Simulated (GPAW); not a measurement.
# Work function of Cr2CS2 MXene monolayer at several levels, part 2 of 2

Aim: the work function of both faces of Cr2CS2 MXene monolayer, and its spread over functionals and bases.

GPAW 26.7.0; GPAW, PAW setups; layer in a repeated cell with vacuum, relaxation of atoms and in-plane cell (the session's first sound run).

So far, upper work function (eV): step 3 (plane waves, PBE) 5.46; step 4 (GPAW, PAW setups) 5.72.

## (5) Self-consistent run: xc = "LDA"

Level of this step: GPAW, PAW setups; slab in vacuum (GPAW).

The same geometry under LDA, to see how far the functional moves the levels against the vacuum.

The input, run.py:

```python
import json
import numpy as np
from ase import Atoms
from gpaw import GPAW, PW

slab = Atoms(
    ['S', 'Cr', 'C', 'Cr', 'S'],
    positions=[
        [-0.00000, 1.76398, 9.00000],
        [1.52766, 0.88200, 10.52969],
        [0.00000, 0.00000, 11.57658],
        [-0.00000, 1.76398, 12.62346],
        [1.52766, 0.88200, 14.15315]],
    cell=[[3.05532, -0.0, 0.0], [-1.52766, 2.64598, 0.0], [0.0, 0.0, 23.1532]],
    pbc=[True, True, False],
    magmoms=[0.0, 2.0, 0.0, 2.0, 0.0])

slab.calc = GPAW(mode=PW(500), xc='LDA', kpts={'size': (12, 12, 1), 'gamma': True},
                 occupations={'name': 'fermi-dirac', 'width': 0.05}, nbands='160%',
                 convergence={'density': 1e-05}, maxiter=200,
                 poissonsolver={'dipolelayer': 'xy'},
                 symmetry={'tolerance': 1e-3}, txt='slab.txt')
result = {}
energy = slab.get_potential_energy()
fermi = slab.calc.get_fermi_level()
v = slab.calc.get_electrostatic_potential().mean((0, 1)) - fermi
n = slab.calc.get_pseudo_density().mean((0, 1))
L = slab.cell[2, 2]
z = np.arange(len(v)) * L / len(v)
low, high = slab.positions[:, 2].min(), slab.positions[:, 2].max()
below, above = np.interp([low - 6.8, high + 6.8], z, v)
slopes = [np.interp(x, z, np.gradient(v, z)) for x in (low - 6.8, high + 6.8)]
eps = np.array([[slab.calc.get_eigenvalues(k, s) for k in range(len(slab.calc.get_ibz_k_points()))]
                for s in range(slab.calc.get_number_of_spins())]) - fermi
top, bottom = eps[eps < 0].max(), eps[eps > 0].min()
dipole = slab.get_dipole_moment()[2]
print(f'energy {energy:.4f} eV, Fermi level {fermi:.4f} eV, dipole {dipole:.5f} e A')
print(f'potential 6.8 A off the faces, from the Fermi level: lower {below:.4f} eV, upper {above:.4f} eV')
print(f'slope of the potential there: lower {slopes[0]:.5f}, upper {slopes[1]:.5f} eV/A')
print(f'nearest levels on the mesh: {top:.4f} and {bottom:.4f} eV')
print('magnetic moment', round(slab.get_magnetic_moment(), 3))
result.update(energy=energy, fermi=fermi, dipole=dipole, below=below, above=above, slopes=slopes, edges=[top, bottom],
              z=z.tolist(), v=v.tolist(), n=n.tolist(), positions=slab.positions.tolist(),
              forces=slab.get_forces(apply_constraint=False).tolist(), moments=slab.get_magnetic_moments().tolist())
json.dump(result, open('result.json', 'w'))
```

On the command line:

```sh
> OMP_NUM_THREADS=1 OPENBLAS_NUM_THREADS=1 python run.py
```

What it wrote:

```text
energy -42.1281 eV, Fermi level -0.7782 eV, dipole -0.00033 e A
potential 6.8 A off the faces, from the Fermi level: lower 5.6780 eV, upper 5.6925 eV
slope of the potential there: lower 0.00001, upper -0.00001 eV/A
nearest levels on the mesh: -0.0122 and 0.0062 eV
magnetic moment 1.384
```

It took 2.5 min on 1 thread of Intel Xeon Platinum 8259CL at 2.50GHz (Skylake/Cascade Lake), shared host; peak memory 0.3 GiB.

This step gave:

```
dipole along the normal                    : -3.34e-4 e·Å
levels nearest the Fermi level on the mesh : -0.01218, 0.006151 eV from the Fermi level
upper work function                        : 5.693 eV
lower work function                        : 5.678 eV
site moments                               : -0.04239, 0.7520, -0.03823, 0.7520, -0.04239 μB
sum of the site moments                    : 1.381 μB
```

The electrostatic potential energy of an electron (without an applied field's), less the Fermi level, planar mean oscillates, so the rows of the table below give means over windows of 1.45 Å about each position, cut where the curve ends. Its maxima inside the range that stand out by 2 % of the span (Å: eV): 9.7: -4.70, 11.2: -8.75, 12.0: -8.75, 13.4: -4.69. Its minima: 9.0: -20.6, 10.5: -15.8, 11.6: -12.9, 12.6: -15.8, 14.2: -20.6.

The electrostatic potential energy of an electron (without an applied field's), less the Fermi level, planar mean by z; means over each step:

```tsv
z (Å)	electrostatic potential energy of an electron (without an applied field's), less the Fermi level, planar mean (eV)
0.72	5.68
2.17	5.68
3.62	5.68
5.07	5.68
6.52	5.63
7.97	1.24
9.42	-11.5
10.87	-12.1
12.32	-12.0
13.77	-11.5
15.22	1.79
16.67	5.65
18.12	5.69
19.57	5.69
21.02	5.69
22.47	5.69
```

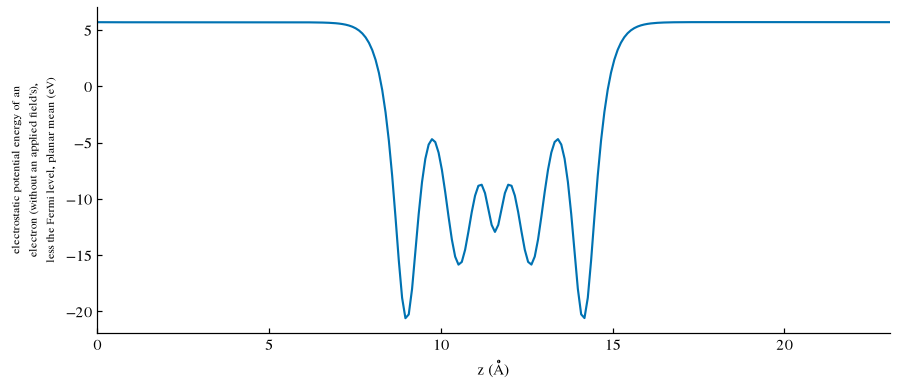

Electrostatic potential energy of an electron (without an applied field's), less the Fermi level, planar mean against z.

The upper face's work function is 5.693 eV, against 5.461 eV in the first plane-wave PBE run at this geometry.

## (6) Self-consistent run: xc = "vdW-DF2"

The same geometry under vdW-DF2, to see how far the functional moves the levels against the vacuum (the van der Waals functionals take revPBE setups).

run.py, as its differences from that of step 5:

```diff
@@ -17,3 +17,3 @@
 
-slab.calc = GPAW(mode=PW(500), xc='LDA', kpts={'size': (12, 12, 1), 'gamma': True},
+slab.calc = GPAW(mode=PW(500), xc='vdW-DF2', kpts={'size': (12, 12, 1), 'gamma': True},
                  occupations={'name': 'fermi-dirac', 'width': 0.05}, nbands='160%',
```

What it wrote:

```text
energy -187.9110 eV, Fermi level -0.8569 eV, dipole -0.00034 e A
potential 6.8 A off the faces, from the Fermi level: lower 5.8820 eV, upper 5.8964 eV
slope of the potential there: lower 0.00001, upper -0.00001 eV/A
nearest levels on the mesh: -0.0653 and 0.0302 eV
magnetic moment 2.141
```

Wall time 2.4 min (1 thread); peak memory 0.48 GiB.

This step gave:

* dipole along the normal: -3.39e-4 e·Å
* levels nearest the Fermi level on the mesh: -0.06534, 0.03016 eV from the Fermi level
* upper work function: 5.896 eV
* lower work function: 5.882 eV
* site moments: -0.05591, 1.157, -0.06350, 1.157, -0.05591 μB
* sum of the site moments: 2.139 μB

The upper face's work function is 5.896 eV, against 5.461 eV in the first plane-wave PBE run at this geometry.

## (7) Self-consistent run: xc = "RPBE"

The same geometry under RPBE, to see how far the functional moves the levels against the vacuum.

run.py, as its differences from that of step 6:

```diff
@@ -17,3 +17,3 @@
 
-slab.calc = GPAW(mode=PW(500), xc='vdW-DF2', kpts={'size': (12, 12, 1), 'gamma': True},
+slab.calc = GPAW(mode=PW(500), xc='RPBE', kpts={'size': (12, 12, 1), 'gamma': True},
                  occupations={'name': 'fermi-dirac', 'width': 0.05}, nbands='160%',
```

What it wrote:

```text
energy -35.2527 eV, Fermi level -0.4670 eV, dipole -0.00034 e A
potential 6.8 A off the faces, from the Fermi level: lower 5.3652 eV, upper 5.3797 eV
slope of the potential there: lower 0.00000, upper -0.00000 eV/A
nearest levels on the mesh: -0.0031 and 0.0594 eV
magnetic moment 2.215
```

The job ended after 1.8 min (1 thread; peak memory 0.31 GiB).

Numbers from this step:

```yaml
dipole_along_the_normal: -3.42e-4 e·Å
levels_nearest_the_fermi_level_on_the_mesh: -0.003059, 0.05943 eV from the Fermi level
upper_work_function: 5.380 eV
lower_work_function: 5.365 eV
site_moments: -0.07542, 1.227, -0.07354, 1.227, -0.07542 μB
sum_of_the_site_moments: 2.229 μB
```

The upper face's work function is 5.380 eV, against 5.461 eV in the first plane-wave PBE run at this geometry.

## (8) Self-consistent run: xc = "revPBE"

The same geometry under revPBE, to see how far the functional moves the levels against the vacuum.

run.py, as its differences from that of step 7:

```diff
@@ -17,3 +17,3 @@
 
-slab.calc = GPAW(mode=PW(500), xc='RPBE', kpts={'size': (12, 12, 1), 'gamma': True},
+slab.calc = GPAW(mode=PW(500), xc='revPBE', kpts={'size': (12, 12, 1), 'gamma': True},
                  occupations={'name': 'fermi-dirac', 'width': 0.05}, nbands='160%',
```

What it wrote:

```text
energy -35.6333 eV, Fermi level -0.4696 eV, dipole -0.00034 e A
potential 6.8 A off the faces, from the Fermi level: lower 5.3590 eV, upper 5.3735 eV
slope of the potential there: lower 0.00001, upper -0.00001 eV/A
nearest levels on the mesh: -0.0921 and 0.0005 eV
magnetic moment 2.203
```

It took 2.1 min on 1 thread; peak memory 0.31 GiB.

This step gave:

```yaml
levels_nearest_the_fermi_level_on_the_mesh: -0.09214, 5.37e-4 eV from the Fermi level
upper_work_function: 5.373 eV
lower_work_function: 5.359 eV
site_moments: -0.07345, 1.216, -0.07210, 1.216, -0.07345 μB
sum_of_the_site_moments: 2.214 μB
```

The upper face's work function is 5.373 eV, against 5.461 eV in the first plane-wave PBE run at this geometry.

## (9) Real-space grid: mode = "fd"

A real-space grid is a second complete basis, so it checks the plane-wave result.

run.py, as its differences from that of step 8:

```diff
@@ -3,3 +3,3 @@
 from ase import Atoms
-from gpaw import GPAW, PW
+from gpaw import GPAW
 
@@ -17,3 +17,3 @@
 
-slab.calc = GPAW(mode=PW(500), xc='revPBE', kpts={'size': (12, 12, 1), 'gamma': True},
+slab.calc = GPAW(mode='fd', h=0.18, xc='PBE', kpts={'size': (12, 12, 1), 'gamma': True},
                  occupations={'name': 'fermi-dirac', 'width': 0.05}, nbands='160%',
```

What it wrote:

```text
energy -37.5981 eV, Fermi level -5.4561 eV, dipole -0.00060 e A
potential 6.8 A off the faces, from the Fermi level: lower 5.4489 eV, upper 5.4634 eV
slope of the potential there: lower -0.00000, upper 0.00000 eV/A
nearest levels on the mesh: -0.0869 and 0.0114 eV
magnetic moment 2.169
```

Run time: 14 min. Hardware: 1 thread; peak memory 0.85 GiB.

This step gave:

```
dipole along the normal                    : -6.02e-4 e·Å
levels nearest the Fermi level on the mesh : -0.08691, 0.01142 eV from the Fermi level
upper work function                        : 5.463 eV
lower work function                        : 5.449 eV
site moments                               : -0.06807, 1.190, -0.06821, 1.190, -0.06807 μB
sum of the site moments                    : 2.177 μB
```

The upper face's work function is 5.463 eV, against 5.461 eV in the first plane-wave PBE run at this geometry.

## (10) Atomic orbitals: mode = "lcao"

Atom-centred orbitals end a few angstrom from the surface, which tests how much the density's tail matters.

run.py, as its differences from that of step 9:

```diff
@@ -17,4 +17,4 @@
 
-slab.calc = GPAW(mode='fd', h=0.18, xc='PBE', kpts={'size': (12, 12, 1), 'gamma': True},
-                 occupations={'name': 'fermi-dirac', 'width': 0.05}, nbands='160%',
+slab.calc = GPAW(mode='lcao', basis='dzp', h=0.18, xc='PBE', kpts={'size': (12, 12, 1), 'gamma': True},
+                 occupations={'name': 'fermi-dirac', 'width': 0.05}, nbands='120%',
                  convergence={'density': 1e-05}, maxiter=200,
```

What it wrote:

```text
energy -36.0139 eV, Fermi level -5.2913 eV, dipole -0.00061 e A
potential 6.8 A off the faces, from the Fermi level: lower 5.2841 eV, upper 5.2986 eV
slope of the potential there: lower 0.00000, upper 0.00000 eV/A
nearest levels on the mesh: -0.1079 and 0.0036 eV
magnetic moment 2.193
```

Wall time 9.8 min (1 thread); peak memory 0.32 GiB.

Numbers from this step:

- dipole along the normal: -6.05e-4 e·Å
- levels nearest the Fermi level on the mesh: -0.1079, 0.003624 eV from the Fermi level
- upper work function: 5.299 eV
- lower work function: 5.284 eV
- site moments: -0.07143, 1.190, -0.07305, 1.190, -0.07143 μB
- sum of the site moments: 2.164 μB

The upper face's work function is 5.299 eV, against 5.461 eV in the first plane-wave PBE run at this geometry.

## (11) All levels side by side

Times are for 1 thread of Intel Xeon Platinum 8259CL at 2.50GHz (Skylake/Cascade Lake), shared host. The series side by side:

```tsv
no.	run	upper work function (eV)	lower work function (eV)	time	memory (GiB)
1	pw	5.461	5.447	1.8 min	0.31
2	optPBE vdW	5.717	5.702	2.2 min	0.48
3	LDA	5.693	5.678	2.5 min	0.3
4	vdW DF2	5.896	5.882	2.4 min	0.48
5	RPBE	5.380	5.365	1.8 min	0.31
6	revPBE	5.373	5.359	2.1 min	0.31
7	fd	5.463	5.449	14 min	0.85
8	lcao	5.299	5.284	9.8 min	0.32
```

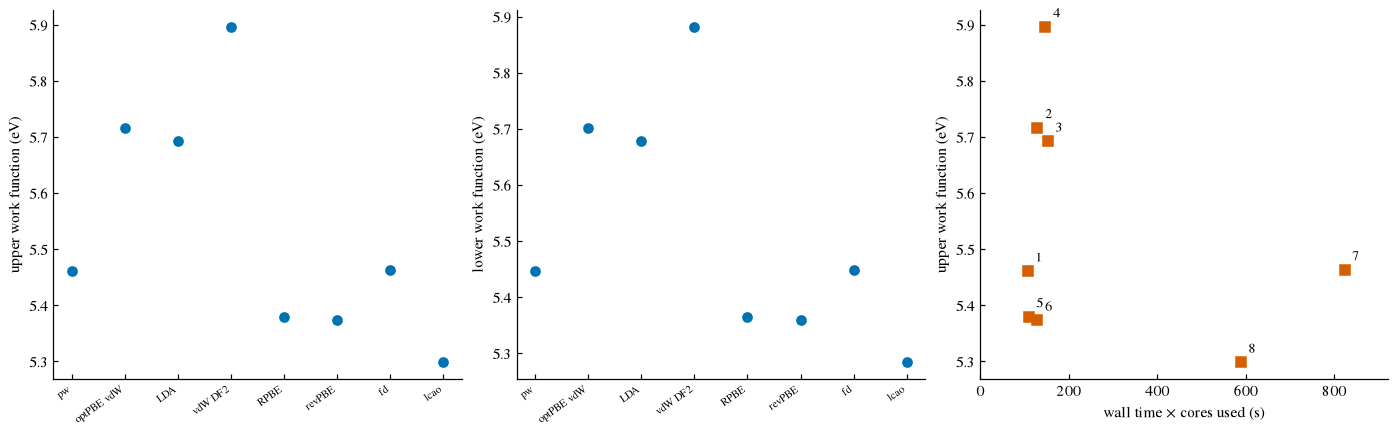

The series as plots; the last panel sets the first result against cost, with the runs numbered as in the table.

## (12) Side by side

Results and costs are gathered.

This step: comparison of work functions, dipole and cost (GPAW 26.7.0).

Ladder, by row:

```tsv
step	code	work function, upper (eV)	work function, lower (eV)	dipole (e Å)	wall time (s)	peak memory (GiB)	threads
pw	GPAW	5.461	5.447	-3.41e-4	107.7	0.31	1
optPBE-vdW	GPAW	5.717	5.702	-3.40e-4	129.3	0.48	1
LDA	GPAW	5.693	5.678	-3.34e-4	152.4	0.3	1
vdW-DF2	GPAW	5.896	5.882	-3.39e-4	146.6	0.48	1
RPBE	GPAW	5.38	5.365	-3.42e-4	110.1	0.31	1
revPBE	GPAW	5.373	5.359	-3.42e-4	128.9	0.31	1
fd	GPAW	5.463	5.449	-6.02e-4	824.2	0.85	1
lcao	GPAW	5.299	5.284	-6.05e-4	589.3	0.32	1
```

## (13) Summary of results

```yaml
work_function_upper_and_lower_face: 5.461 and 5.447 eV
dipole_along_the_normal: -3.4e-4 e Å, near the numerical noise
```

In words: With plane waves and PBE the work function is 5.46 eV on the upper face and 5.45 eV on the lower. Over the sound runs of the table the upper face's work function spans 5.299 (lcao) to 5.896 eV (vdW-DF2). Atomic orbitals miss the plane-wave value by -0.16 eV, since they describe the tail of the density in the vacuum poorly. The starting lattice was a guess from atomic radii; the relaxation moved it by 8 %. The small printed dipole stands for a step of 7.6 meV from the lower to the upper face, and the probes find 14 meV; values this small are near the numerical noise of both. One magnetic start was tried; another order may lie lower. The layer's cell and atoms come from the relaxation; spin-orbit coupling and temperature are left out.

[Logs are printed without paths, hosts, clocks, repeated set-up lines and the standing remarks that a program may print on its own settings, such as how far it seeks lower states.]

[Hosts, paths, dates, database ids (printed as entryN), source tags and the programs' standing remarks are cut or masked in the printed files.]
